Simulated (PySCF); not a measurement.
# 2-acetoxypropanal: runs on many settings, part 2 of 2

PySCF 2.14.0. Atoms count from 0. The steps go on from the part before.

**4. Shielding tensors: PW91/pcSseg-1**

Job settings and geometry (Å):

```
{"job": {"kind": "nmr", "xc": "PW91", "basis": "pcSseg-1", "pop": false, "scf": {"conv": 1e-07}}, "charge": 0, "multiplicity": 1}
C      2.683158     0.005745     0.229638
C      1.355007    -0.511337    -0.244898
O      1.159581    -1.570541    -0.776954
O      0.384252     0.390684    -0.021187
C     -0.938466    -0.026195    -0.336415
C     -1.846338     1.199618    -0.339535
C     -1.424902    -1.042623     0.681748
O     -0.825606    -1.372421     1.659736
H      2.917160     0.935583    -0.283032
H      3.452488    -0.734033     0.033155
H      2.622880     0.208768     1.295828
H     -0.939489    -0.518613    -1.320937
H     -1.827786     1.670341     0.640022
H     -1.491742     1.914321    -1.076826
H     -2.864696     0.910173    -0.582003
H     -2.423100    -1.450527     0.430248
```

Level: GIAO PW91/pcSseg-1 NMR shielding, non-relativistic, gas phase.

Log:

```text
final grid: 132640 points
cycle   1  E = -420.5224170957  dE =  1.186e+00  |g| = 1.305e+00  |ddm| = 3.544e+00
cycle   2  E = -418.6457239369  dE =  1.877e+00  |g| = 3.226e+00  |ddm| = 4.769e+00
cycle   3  E = -420.7587755679  dE = -2.113e+00  |g| = 6.195e-01  |ddm| = 4.274e+00
cycle   4  E = -420.8313414442  dE = -7.257e-02  |g| = 2.416e-01  |ddm| = 6.023e-01
cycle   5  E = -420.8392525553  dE = -7.911e-03  |g| = 1.104e-01  |ddm| = 1.900e-01
cycle   6  E = -420.8414333951  dE = -2.181e-03  |g| = 4.193e-02  |ddm| = 8.756e-02
cycle   7  E = -420.8417070289  dE = -2.736e-04  |g| = 1.689e-02  |ddm| = 3.549e-02
cycle   8  E = -420.8417640952  dE = -5.707e-05  |g| = 2.400e-03  |ddm| = 1.324e-02
cycle   9  E = -420.8417652910  dE = -1.196e-06  |g| = 7.792e-04  |ddm| = 3.197e-03
cycle  10  E = -420.8417654272  dE = -1.362e-07  |g| = 2.017e-04  |ddm| = 9.454e-04
cycle  11  E = -420.8417654351  dE = -7.908e-09  |g| = 9.247e-05  |ddm| = 2.585e-04
converged SCF energy = -420.8417654351

GIAO shielding tensors (ppm)
atom      isotropic    diamagn.    paramagn.     s11        s22        s33       span
  0 C      158.947     248.962     -90.015    136.382    150.810    189.648     53.266
  1 C        8.787     251.765    -242.979    -90.925     51.662     65.623    156.548
  2 O     -116.946     405.183    -522.129   -392.117   -230.112    271.392    663.509
  3 O      100.499     405.029    -304.530    -72.574    158.428    215.643    288.217
  4 C       98.968     251.847    -152.880     75.363     82.628    138.911     63.548
  5 C      167.016     246.650     -79.634    156.002    164.336    180.709     24.707
  6 C      -19.549     249.900    -269.449   -113.744    -21.990     77.087    190.831
  7 O     -328.747     403.289    -732.036   -930.684   -432.840    377.283   1307.967
  8 H       29.358      29.171       0.187     25.692     28.715     33.667      7.975
  9 H       29.815      27.466       2.350     26.077     28.207     35.163      9.086
 10 H       29.182      29.664      -0.482     25.580     28.502     33.465      7.885
 11 H       26.370      33.570      -7.199     21.648     28.449     29.014      7.366
 12 H       30.478      30.382       0.096     26.437     29.040     35.958      9.522
 13 H       30.134      29.931       0.203     26.509     28.116     35.777      9.269
 14 H       30.102      28.854       1.247     26.137     27.872     36.296     10.158
 15 H       21.743      28.540      -6.797     19.012     21.136     25.081      6.069
```

Run time: 33 s. Hardware: 1 thread of Arm Neoverse V1, shared host; peak memory 0.65 GiB.

Key values: δ C6 201.0, C1 172.7, C4 82.5, C0 22.5, H15 9.91, H11 5.28 ppm.

**5. Shielding tensors: PW91/STO-3G in methanol**

Same as in step 4 but for these lines:

```diff
@@ -1,2 +1,2 @@
-{"job": {"kind": "nmr", "xc": "PW91", "basis": "pcSseg-1", "pop": false, "scf": {"conv": 1e-07}}, "charge": 0, "multiplicity": 1}
+{"job": {"kind": "nmr", "xc": "PW91", "basis": "STO-3G", "solvent": "methanol", "pop": true}, "charge": 0, "multiplicity": 1}
 C      2.683158     0.005745     0.229638
```

Level: GIAO PW91/STO-3G NMR shielding, non-relativistic, IEF-PCM methanol.

Log:

```text
coarse grid: 13648 points
cycle   1  E = -415.1265151226  dE =  1.481e+00  |g| = 9.335e-01  |ddm| = 5.292e+00
cycle   2  E = -413.9137562724  dE =  1.213e+00  |g| = 2.295e+00  |ddm| = 3.711e+00
cycle   3  E = -415.3300625525  dE = -1.416e+00  |g| = 5.123e-01  |ddm| = 2.869e+00
cycle   4  E = -415.4000451522  dE = -6.998e-02  |g| = 1.586e-01  |ddm| = 8.203e-01
cycle   5  E = -415.4053565567  dE = -5.311e-03  |g| = 9.475e-02  |ddm| = 2.623e-01
cycle   6  E = -415.4078641802  dE = -2.508e-03  |g| = 1.396e-02  |ddm| = 1.081e-01
cycle   7  E = -415.4079184850  dE = -5.430e-05  |g| = 2.761e-03  |ddm| = 1.836e-02
cycle   8  E = -415.4079206126  dE = -2.128e-06  |g| = 5.592e-04  |ddm| = 3.714e-03
final grid: 132640 points
cycle   9  E = -415.3343067608  dE =  2.529e-05  |g| = 1.337e-02  |ddm| = 2.764e-02
cycle  10  E = -415.3340954640  dE =  2.113e-04  |g| = 3.019e-02  |ddm| = 4.871e-02
cycle  11  E = -415.3343522451  dE = -2.568e-04  |g| = 4.346e-03  |ddm| = 3.592e-02
cycle  12  E = -415.3343578716  dE = -5.627e-06  |g| = 6.955e-04  |ddm| = 5.952e-03
cycle  13  E = -415.3343580108  dE = -1.392e-07  |g| = 2.494e-04  |ddm| = 1.163e-03
cycle  14  E = -415.3343580284  dE = -1.760e-08  |g| = 4.364e-05  |ddm| = 3.228e-04
cycle  15  E = -415.3343580290  dE = -5.647e-10  |g| = 5.671e-06  |ddm| = 6.297e-05
converged SCF energy = -415.3343580290

GIAO shielding tensors (ppm)
atom      isotropic    diamagn.    paramagn.     s11        s22        s33       span
  0 C      210.954     246.095     -35.141    202.661    203.579    226.621     23.960
  1 C      122.854     259.394    -136.540     48.517    145.364    174.682    126.165
  2 O      -32.931     387.693    -420.624   -379.170   -120.878    401.255    780.425
  3 O      211.707     381.907    -170.199     50.880    281.327    302.915    252.036
  4 C      166.233     249.370     -83.136    144.607    159.565    194.529     49.922
  5 C      212.709     245.067     -32.358    204.991    207.676    225.459     20.468
  6 C       98.567     255.887    -157.321     17.542    111.317    166.841    149.299
  7 O     -218.894     384.772    -603.667   -890.979   -231.926    466.223   1357.202
  8 H       30.834      30.049       0.785     26.004     28.963     37.535     11.531
  9 H       31.008      29.000       2.008     26.444     28.661     37.918     11.475
 10 H       30.853      30.366       0.486     26.119     28.954     37.485     11.366
 11 H       28.304      32.884      -4.581     23.889     28.126     32.895      9.006
 12 H       31.607      30.852       0.755     26.436     29.366     39.019     12.583
 13 H       31.265      30.475       0.790     26.200     28.747     38.847     12.646
 14 H       31.179      29.714       1.465     26.226     28.496     38.815     12.589
 15 H       23.129      29.578      -6.450     18.061     24.059     27.265      9.204
```

It took 7.5 s on 1 thread of Arm Neoverse V1, shared host; peak memory 0.48 GiB.

Key values: σ C6 98.6, C1 122.9, C4 166.2, C0 211.0, H15 23.13, H11 28.30 ppm.

**6. Run by run: NMR shifts**

Isotropic shieldings (ppm) of some atoms, chosen among heavy atoms and hydrogens apart, means over like atoms, with basis size and wall time:

```
                    run     C6     C1    H11     H8      O7      O2     O3  functions   time
             LDA/STO-3G   98.1  124.4  28.07  30.71  -252.5   -43.8  212.9         48   13 s
          PW91/pcSseg-1  -19.5    8.8  26.37  29.45  -328.7  -116.9  100.5        176   33 s
PW91/STO-3G in methanol   98.6  122.9  28.30  30.90  -218.9   -32.9  211.7         48  7.5 s
```

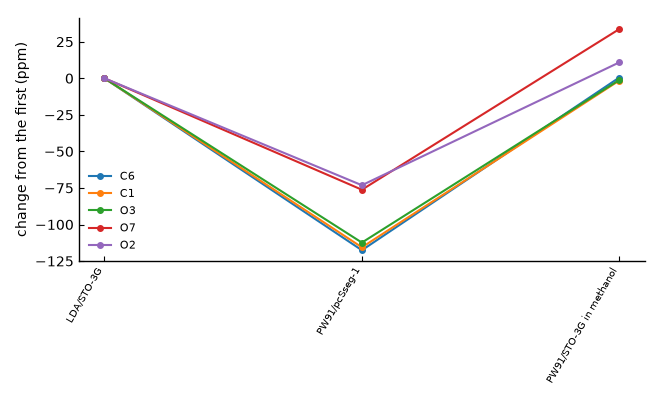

How five of the tabulated atoms move from run to run.

**7. What came out**

What follows sums up all 2 parts.

```
                                                           quantity                                            value
                                13C shifts against TMS (LDA/STO-3G)               136.5, 110.2, 67.2, 21.3, 19.1 ppm
1H shifts against TMS (LDA/STO-3G, means over atoms taken as alike)                       9.86, 4.61, 1.98, 1.50 ppm
                                17O shifts against H2O (LDA/STO-3G)                          593.8, 385.1, 128.4 ppm
                              surface potential, least and greatest                               -1.56 V and 0.98 V
                         largest coupling of the table (PBE0/3-21G)                         1J(C,H) C6–H15, 125.7 Hz
                                       range of the shielding of C6                                -19.5 to 98.6 ppm
                                      property runs in this session  4, of which 0 failed and 2 gave unsound results
```

Single values in the summary come from the first run of each kind that ended normally (LDA/STO-3G; PBE0/3-21G), which need not be the best level. A minimal basis gives no usable values, so read them as a test of settings alone. At LDA/STO-3G: Shielding is most anisotropic at O7 (span 1448 ppm, paramagnetic term -637 ppm). Of the pairs tabulated at PBE0/3-21G, C6–H15 couples most strongly (125.7 Hz; Fermi contact 125.3 Hz). Couplings across rotatable bonds belong to this one conformer; where others are populated, the observed values are averages. In ppm, C6 moves most: its shielding spreads over 118.1 ppm, from -19.5 (PW91/pcSseg-1) to 98.6 (PW91/STO-3G in methanol). A minimal basis is unusable for shieldings, so that end is no result. Couplings from bases without tight functions are rough.
